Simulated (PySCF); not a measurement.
# BH₄NO₂ (charge +1, doublet): what the fields show

```yaml
atoms:
  - { symbol: N, position_ang: [-0.8942, -0.7507, 0.1173] }
  - { symbol: B, position_ang: [0.1780, 0.2349, -0.0213] }
  - { symbol: O, position_ang: [-0.2602, 1.5004, 0.0983] }
  - { symbol: O, position_ang: [1.4528, -0.0728, -0.2427] }
  - { symbol: H, position_ang: [-0.7950, -1.7588, 0.0560] }
  - { symbol: H, position_ang: [-1.8442, -0.4297, 0.2846] }
  - { symbol: H, position_ang: [0.3542, 2.2422, 0.0211] }
  - { symbol: H, position_ang: [1.8176, -0.9561, -0.3379] }
```

Geometry: GFN2-xTB.

Computed with UKS B3LYP, pcH-1 on B H N O, non-relativistic, mean-field spin-orbit, GIAO in PySCF.

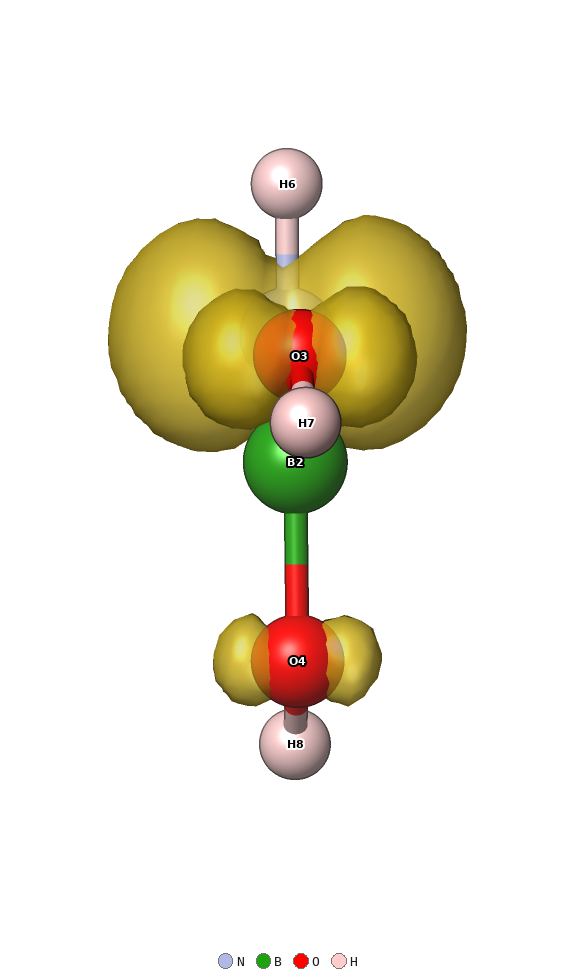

Figure 1. Isosurfaces of the spin density at +0.05 (yellow) and −0.05 e/Å³ (cyan), seen at an oblique angle.

Where is the unpaired spin?

The unpaired spin (1 electron) lies mostly on N1 (about 0.7) and O3 (about 0.1), in electrons by Hirshfeld's partition.

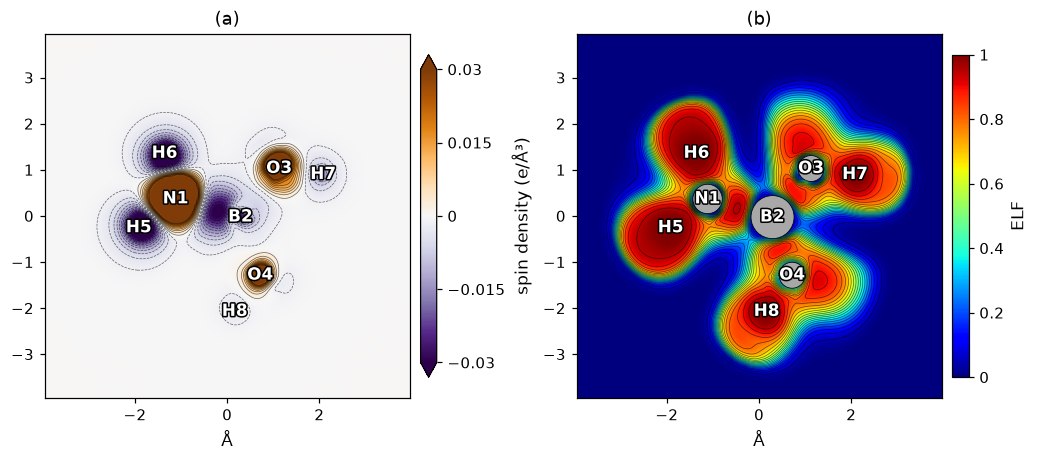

Figure 2. (a) spin density; (b) ELF on the molecular plane. Grey discs cover the atomic cores in the ELF map.

Describe what can be read from this map.

Atoms in the plane: N, B, O and H.
B–O (1.33 Å): the ELF peaks at about 0.90 between the atoms: a short, strongly polar bond.
B–N (1.46 Å): the ELF peaks at about 0.95 between the atoms: a polar covalent bond.
O–H (0.96 Å): the ELF climbs to about 1 towards the hydrogen, as it does in any bond to H (an ordinary covalent bond to hydrogen).
N–H (1.01 Å): the ELF climbs to about 1 towards the hydrogen; a covalent bond by its length.
The ELF also peaks beside O4 and O3, away from the bonds: non-bonding electrons, paired or unpaired.

The PySCF run behind this (8 atoms in its input) needed 11 s on one thread of Arm Neoverse V1, with a peak memory of 0.47 GiB. The host was shared with other jobs, which can slow a run.
